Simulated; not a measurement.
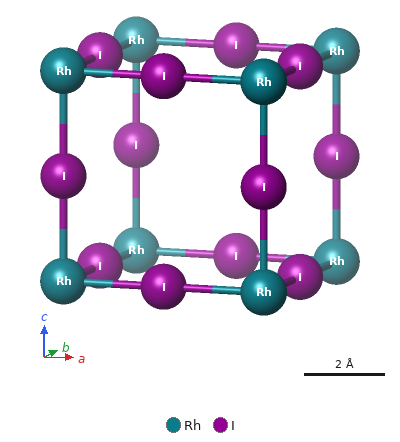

*The structure as given in the input (ball-and-stick view of the cell of the calculation, seen slightly off an axis).*

# RhI3: single-point calculation

- system: RhI3 (4 atoms in the cell)
- method: DFT PBE, scalar-relativistic, plane waves, PAW, spin-polarised

The structure was made by swapping elements on the sites of another compound; it need not be a known phase. It belongs to a series of runs on one base structure; here: ReO3 type (Pm-3m, No. 221). Figures and captions count atoms from 1; the log counts them from 0 in places.

The program's output
```
Engine: dft, aarch64-unknown-linux-gnu
Pseudopotentials: kind: paw
Pseudopotential: Rh, paw, valence charge 17, recommended cutoff 420 eV (normal), Rh.paw
Pseudopotential: I, paw, valence charge 17, recommended cutoff 420 eV (normal), I.paw
Functional definition: PBE
  parameter kappa = 0.804
  parameter beta = 0.06672455060314922
  exchange = pbe_x(kappa = kappa, mu = beta*pi^2/3)
  correlation = pbe_c(beta = beta)
Crystal: 4 atoms, lattice volume = 156.007 Å³
Basis set: ecut = 420 eV, 2969 PW (Γ), exchange–correlation on 72×72×72 points (8 copies of the dense FFT grid, shifted against one another)
Bands: 42, of which v1, the nominal top of the filled ones, is band 34 counted from 1 (33 counted from 0)
Symmetry: 48 space group operations
Space group: Pm-3m (ITA 221), of the structure as read, at distance tolerance 5.4e-5 Å
Magnetic group: BNS 221.92 (UNI 1594), of the structure as read, at distance tolerance 5.4e-5 Å
k-points: 10 of 64
Non-local potential: Rh, projectors of the file, l = 0: 3, l = 1: 2, l = 2: 2, l = 3: 1
Non-local potential: I, projectors of the file, l = 0: 2, l = 1: 2, l = 2: 2, l = 3: 2
PAW form: soft (Blöchl's): semilocal exchange-correlation on the pseudo side does not see the compensation charge
PAW one-centre angular grid: Rh, 590 points (default); XC on 64 Gauss nodes
PAW one-centre angular grid: I, 590 points (default); XC on 64 Gauss nodes
Initial density: superposition of atomic densities (chi_scale 0.1, normalization cell)
Starting moments: Σ|m| = 1 μB on 1 of 4 sites
Initial wavefunctions: pseudopotential atomic-orbital guess
Functional: x = pbe(κ = 0.804, μ = 0.2195149727645171), c = pbe(β = 0.06672455060314922)
SCF iter   1: F=—  HF=-28941.237260 eV  |F-HF|=—  |Δ(HF+E_count)|=         —  Δρ=2.54e-2 (↑2.54e-2 ↓1.44e-2)  dr2=2.97e0  dr2_m=8.62e-2  M=1.279 μB ∫|m|=1.312 μB  β_m=0.30  ethr=3.10e-3  ⟨swp⟩=8.7  Hψ=3737  notcnv=0  defer=6
preconditioner: auto → none  [metal: Δε(μ)=0.071 eV  Ē_g=9.569 eV  σ=0.100 eV  W_gap=0.37  n_scr=32 (ndim 8)  ℏωp=16.3 eV  f_vac=0.231  D(μ)=3.94/eV (n_scr^D=26)  sad-step TF]
SCF iter   2: F=—  HF=-28941.021452 eV  |F-HF|=—  |Δ(HF+E_count)|=   2.16e-1  Δρ=1.47e-2 (↑1.14e-2 ↓1.47e-2)  dr2=1.76e-1  dr2_m=1.28e-1  M=1.005 μB ∫|m|=1.022 μB  β_m=0.30  ethr=3.10e-3  ⟨swp⟩=2.0  Hψ=1187  notcnv=0  defer=22
preconditioner: auto → Resta (q_TF=auto, 2.376 Å⁻¹)  ε∞=3.9  [insulator: Δε(μ)=0.138 eV  Ē_g=9.576 eV  σ=0.100 eV  W_gap=0.58  n_scr=32 (ndim 8)  ℏωp=16.3 eV  f_vac=0.237  D(μ)=5.59/eV (n_scr^D=32)  ε∞_Penn≈3.9]
spin=Collinear: Resta preconditioning applied to the charge; magnetization (m = ρ↑ − ρ↓) channel mixes plain (no charge-response kernel on spin).
SCF iter   3: F=—  HF=-28941.028484 eV  |F-HF|=—  |Δ(HF+E_count)|=   7.03e-3  Δρ=9.57e-3 (↑9.57e-3 ↓9.49e-3)  dr2=5.88e-2  dr2_m=6.46e-2  M=0.999 μB ∫|m|=1.020 μB  β_m=0.30  ethr=2.59e-4  ⟨swp⟩=1.4  Hψ=820  notcnv=0  defer=36
SCF iter   4: F=—  HF=-28941.042516 eV  |F-HF|=—  |Δ(HF+E_count)|=   1.40e-2  Δρ=6.61e-3 (↑6.61e-3 ↓2.74e-3)  dr2=9.08e-2  dr2_m=2.40e-2  M=1.070 μB ∫|m|=1.092 μB  β_m=1.00  ethr=8.65e-5  ⟨swp⟩=2.0  Hψ=1576  notcnv=0  defer=36
SCF iter   5: F=—  HF=-28941.043993 eV  |F-HF|=—  |Δ(HF+E_count)|=   1.48e-3  Δρ=1.80e-3 (↑1.45e-3 ↓1.80e-3)  dr2=9.08e-4  dr2_m=3.65e-3  M=1.035 μB ∫|m|=1.059 μB  β_m=0.30  ethr=8.65e-5  ⟨swp⟩=1.7  Hψ=1007  notcnv=0  defer=35
SCF iter   6: F=—  HF=-28941.045430 eV  |F-HF|=—  |Δ(HF+E_count)|=   1.44e-3  Δρ=1.44e-3 (↑1.23e-3 ↓1.44e-3)  dr2=2.97e-4  dr2_m=2.54e-3  M=1.029 μB ∫|m|=1.053 μB  β_m=0.30  ethr=1.34e-6  ⟨swp⟩=3.0  Hψ=1708  notcnv=0  defer=36
Mixer restart at iter 6: flushing history
spin-set hold released at iteration 6 (site moments contracting): the magnetisation degrees of freedom join the quasi-Newton model from the next iteration; the mixer history was flushed
SCF iter   7: F=—  HF=-28941.046269 eV  |F-HF|=—  |Δ(HF+E_count)|=   8.39e-4  Δρ=1.12e-3 (↑1.12e-3 ↓1.10e-3)  dr2=6.52e-5  dr2_m=1.74e-3  M=1.026 μB ∫|m|=1.048 μB  β_m=0.65  ethr=4.37e-7  ⟨swp⟩=1.5  Hψ=920  notcnv=0  defer=36
SCF iter   8: F=—  HF=-28941.048639 eV  |F-HF|=—  |Δ(HF+E_count)|=   2.37e-3  Δρ=1.43e-3 (↑2.44e-4 ↓1.43e-3)  dr2=7.71e-3  dr2_m=5.72e-4  M=0.991 μB ∫|m|=1.010 μB  β_m=0.48  ethr=9.59e-8  ⟨swp⟩=2.5  Hψ=1619  notcnv=0  defer=36
SCF iter   9: F=—  HF=-28941.047977 eV  |F-HF|=—  |Δ(HF+E_count)|=   6.62e-4  Δρ=3.59e-4 (↑3.59e-4 ↓2.22e-4)  dr2=3.42e-5  dr2_m=9.74e-5  M=0.999 μB ∫|m|=1.018 μB  β_m=0.74  ethr=9.59e-8  ⟨swp⟩=3.0  Hψ=1724  notcnv=0  defer=36
SCF iter  10: F=—  HF=-28941.048076 eV  |F-HF|=—  |Δ(HF+E_count)|=   9.91e-5  Δρ=3.92e-5 (↑3.78e-5 ↓3.92e-5)  dr2=3.14e-6  dr2_m=1.50e-6  M=0.994 μB ∫|m|=1.011 μB  β_m=0.87  ethr=5.03e-8  ⟨swp⟩=2.0  Hψ=1291  notcnv=0  defer=36
SCF iter  11: F=—  HF=-28941.048076 eV  |F-HF|=—  |Δ(HF+E_count)|=   7.97e-7  Δρ=7.32e-6 (↑7.32e-6 ↓6.96e-6)  dr2=1.41e-7  dr2_m=6.18e-8  M=0.993 μB ∫|m|=1.010 μB  β_m=0.93  ethr=4.62e-9  ⟨swp⟩=2.1  Hψ=1090  notcnv=0  defer=36
iter 12 did not close the SCF: its close was put off for a magnetic moment that had not settled (scf_convergence_deferred on its scf_iter line)
SCF iter  12: F=-28941.048077 eV  HF=-28941.048077 eV  |F-HF|=6.14e-9  |Δ(HF+E_count)|=   9.10e-8  Δρ=1.51e-6 (↑1.51e-6 ↓1.50e-6)  dr2=1.11e-8  dr2_m=2.24e-9  M=0.992 μB ∫|m|=1.010 μB  β_m=0.97  ethr=1.47e-10  ⟨swp⟩=12.7  Hψ=3773  notcnv=0
SCF iter  13: F=-28941.048077 eV  HF=-28941.048077 eV  |F-HF|=5.46e-10  |Δ(HF+E_count)|=   1.40e-9  Δρ=5.09e-7 (↑5.09e-7 ↓4.49e-7)  dr2=5.88e-10  dr2_m=2.44e-10  M=0.992 μB ∫|m|=1.010 μB  ethr=1.63e-11  ⟨swp⟩=2.2  Hψ=2511  notcnv=0
SCF 1 converged in 13 iterations: F = -28941.048077 eV  dr2 = 5.88e-10
  greatest PAW one-centre occupation: 1.000 electrons in one spin orbital (limit 2), on the Rh atom at site 0 (counted from 0), in its partial waves of l = 0
```

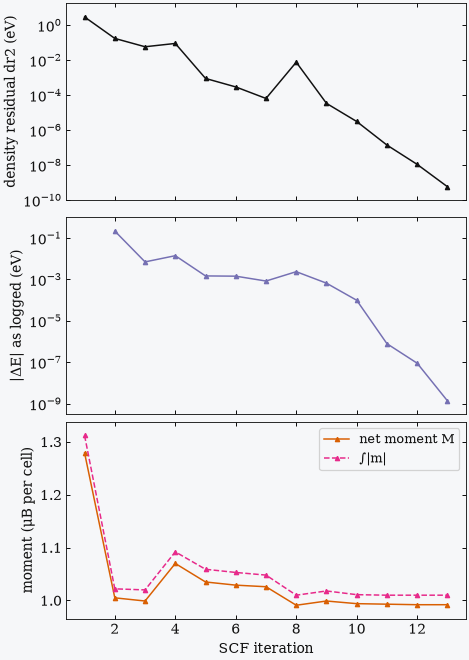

*Convergence of the self-consistent field: density residual dr2, size of the energy change and magnetic moment against the SCF iteration.*

The residual comes down, with one marked jump up, by a factor of about 100, at step 8. The net moment goes from 1.3 to 1.0 μB per cell.

```
SCF converged after 13 iterations
Magnetization: 0.9921 μB (34.4961 up, 33.5039 down)
Absolute magnetization: 1.0101 μB (∫|ρ↑−ρ↓|, with the PAW one-centre terms)
Spin contamination: 0.0010 ħ² per cell (⟨S²⟩ above its minimum at these occupations)
Per-site moments (μB) at R_I (Å): [(0.4437899679917222, 1.11030483188625), (0.10235032338719392, 1.11030483188625), (0.10235032338719448, 1.11030483188625), (0.10235032338719433, 1.11030483188625)]
Free energy (F): -28941.048077 eV
Harris-Foulkes:  -28941.048077 eV  (|F-HF|=5.46e-10)
Internal energy: -28941.017662 eV  (E = F + TS)
E sigma→0 (E₀):  -28941.032869 eV
Entropy (-TS):   -0.030414 eV (-7.604 meV/atom)
Fermi energy:    5.370430 eV
--- Per-component energies (eV) ---
  E_band       = -1527.382499
  E_kinetic    = 1141.958616
  E_local      = -10563.435907  (includes V_loc(G=0)·N_el)
  E_nonlocal   = 85.062060
  E_hartree    = 4995.712091
  E_xc         = -604.376119
  E_vxc        = -661.965005  (∫ρ·V_xc dr)
  E_paw        = -18035.842651  (= ΣΔE_a)
  E_vpaw       = -1520.425257  (= ΣTr[D̂ρ^β])
  E_aug_tail   = 0.000809  (compensation charges beyond the density's cutoff)
  E_ewald      = -5960.096562
  E_smearing   = -0.030414  (= −TS)
  E_closure    = 0.000000  (closes the sum)
  Σ components = -28941.048077   (vs F -28941.048077, Δ=0.00e0)
--- Forces (eV/Å), atoms counted from 1 ---
  atom   1  Rh    -0.00000000    -0.00000000    -0.00000000
  atom   2  I      0.00000000    -0.00000000     0.00000000
  atom   3  I      0.00000000     0.00000000     0.00000000
  atom   4  I      0.00000000     0.00000000     0.00000000
  max |Σ_I F_I| component: 3.91e-29 eV/Å
--- Stress (GPa, compression-positive) ---
        1.642573       0.000000       0.000000
        0.000000       1.642573       0.000000
        0.000000       0.000000       1.642573
  P = ⅓ Tr σ = 1.6426 GPa (16.426 kbar)
--- Band table (eV; the first three rows and the last of 20) ---
  k-point 0 ↑: bands = ["-72.5953", "-40.5441", "-40.5441", "-40.5441", "-39.3670", "-39.3657", "-39.3657", "-39.3051", "-39.3051", "-39.3051", "-39.3004", "-39.3004", "-39.3004", "-39.1405", "-39.1405", "-39.1405", "-39.1405", "-39.1405", "-39.1384", "-7.7173", "-6.5662", "-6.5662", "1.6015", "1.6015", "1.6015", "3.4469", "3.4469", "3.4469", "4.0991", "4.0991", "4.2413", "4.2413", "4.2413", "4.8312", "4.8312", "4.8312", "7.9329", "10.2231", "11.8024", "11.8024", "12.8967", "12.8967"]
  k-point 1 ↑: bands = ["-72.5953", "-40.5520", "-40.5443", "-40.5443", "-39.3666", "-39.3657", "-39.3573", "-39.3051", "-39.3043", "-39.3043", "-39.3010", "-39.3010", "-39.3004", "-39.1406", "-39.1405", "-39.1405", "-39.1405", "-39.1403", "-39.1387", "-7.5739", "-6.6569", "-6.5605", "1.0637", "1.7327", "1.7327", "2.9322", "2.9322", "3.4496", "3.5443", "4.0796", "4.1134", "4.5264", "4.5264", "4.9775", "4.9775", "5.3452", "9.0580", "11.0338", "12.0745", "12.6776", "13.0986", "13.1713"]
  k-point 2 ↑: bands = ["-72.5953", "-40.5598", "-40.5445", "-40.5445", "-39.3666", "-39.3657", "-39.3487", "-39.3051", "-39.3027", "-39.3027", "-39.3022", "-39.3022", "-39.3004", "-39.1406", "-39.1405", "-39.1405", "-39.1405", "-39.1398", "-39.1391", "-7.3784", "-6.7992", "-6.5548", "0.6190", "1.9767", "1.9767", "2.4567", "2.4567", "3.2411", "3.4523", "3.9537", "4.1032", "4.6167", "4.6167", "5.1640", "5.1640", "5.5372", "11.1315", "11.6307", "12.0766", "13.5015", "13.6270", "13.6270"]
  k-point 9 ↓: bands = ["-72.2607", "-40.2202", "-40.2202", "-40.2202", "-39.3299", "-39.3299", "-39.3299", "-39.2860", "-39.2860", "-39.2860", "-39.2850", "-39.2850", "-39.2850", "-39.1104", "-39.1094", "-39.1094", "-39.1093", "-39.1093", "-39.1093", "-6.6393", "-6.6393", "-6.6393", "-0.4955", "1.1392", "1.1392", "1.6604", "1.6604", "1.6604", "5.2306", "5.2306", "5.2306", "5.6171", "5.6171", "5.6171", "8.7605", "8.7605", "10.0161", "11.1900", "11.1900", "11.1900", "14.2886", "14.2886"]
--- Löwdin populations: 4 sites ---
  site symbol       q [e]    m [muB]
     0     Rh     16.8441     0.4401
     1      I     16.9852     0.1854
     2      I     16.9852     0.1854
     3      I     16.9852     0.1854
  spilling = 0.002946 (of n_electrons = 68.000000)
```

File populations.tsv
```
# site	symbol	l	j	q_up	q_dn
# orbitals = lowdin
# n_electrons = 68.000000
# spilling = 0.002946
0	Rh	0_4S	-	0.997838	0.997827
0	Rh	0_5S	-	0.268921	0.264072
0	Rh	1_4P	-	2.997766	2.997762
0	Rh	2_4D	-	4.377611	3.942329
1	I	0_5S	-	0.967616	0.965631
1	I	1_5P	-	2.617860	2.434469
1	I	2_4D	-	4.999810	4.999800
2	I	0_5S	-	0.967616	0.965631
2	I	1_5P	-	2.617860	2.434469
2	I	2_4D	-	4.999810	4.999800
3	I	0_5S	-	0.967616	0.965631
3	I	1_5P	-	2.617860	2.434469
3	I	2_4D	-	4.999810	4.999800
```

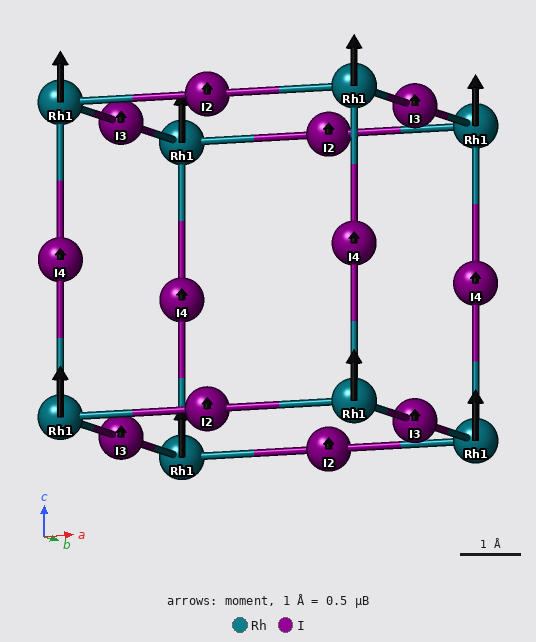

*Magnetic moments of the sites as black arrows (ball-and-stick view of the cell of the calculation, seen at an oblique angle; atoms are numbered from 1 in the order of the input); small moments hardly show. The run is collinear, so the axis drawn is arbitrary.*

Site moments: Rh1 (0.44 μB); all 3 I atoms (0.10 μB). They are counted near the atoms and needn't add up to the moment of the cell.

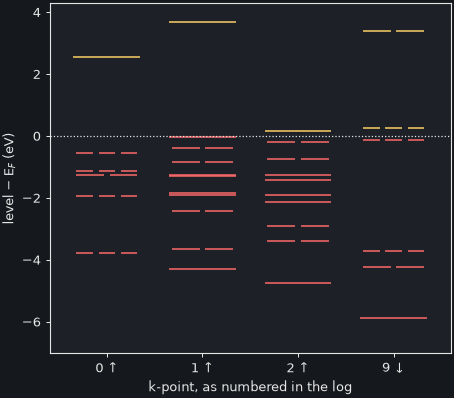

*Kohn–Sham levels near the Fermi level (dotted) at the few k-points that the log prints; levels within 0.02 eV of each other stand side by side.*

The system is metallic on the full mesh.

The run was set up as follows.

The input
```yaml
crystal:
  lattice:
    - [5.3832961546, 0.0, 0.0]
    - [0.0, 5.3832961546, 0.0]
    - [0.0, 0.0, 5.3832961546]
  atoms:
    - { symbol: Rh, position: [0.0, 0.0, 0.0], spin: 1.0 }
    - { symbol: I, position: [0.5, 0.0, 0.0] }
    - { symbol: I, position: [0.0, 0.5, 0.0] }
    - { symbol: I, position: [0.0, 0.0, 0.5] }
basis:
  ecutwfc: 420
kpoints:
  mp_grid: { grid: [4, 4, 4] }
hamiltonian:
  xc: pbe
scf:
  occupations: { method: gaussian, width: 0.1 }
  lower_state_search: "off"
output:
  forces: true
  stress: true
  eigenvalues: true
  populations: true
magnetization:
  spin_polarized: true
```

Run as:
```bash
dft run input.yaml --threads 1 --pin off --max-ram 2560MiB --backend cpu --events-out ev --progress --plain --runs-dir out
```

Key numbers

| quantity | value |
| --- | --- |
| outcome | converged |
| space group (tolerance 0.01 Å) | Pm-3m (221) |
| electrons treated | 68 |
| free energy | −28941.0481 eV |
| Fermi energy | 5.370 eV |
| gap on the k-point mesh | none (metallic) |
| net moment of the cell | 0.99 μB |
| integrated absolute moment | 1.01 μB |
| pressure | 1.64 GPa |
| largest force (length of the vector) | under 0.001 eV/Å |
| hardware | 1 thread of Arm Neoverse V2, 24 GiB of memory available, shared host |
| wall time | 13 s |
| peak memory | 0.43 GiB |
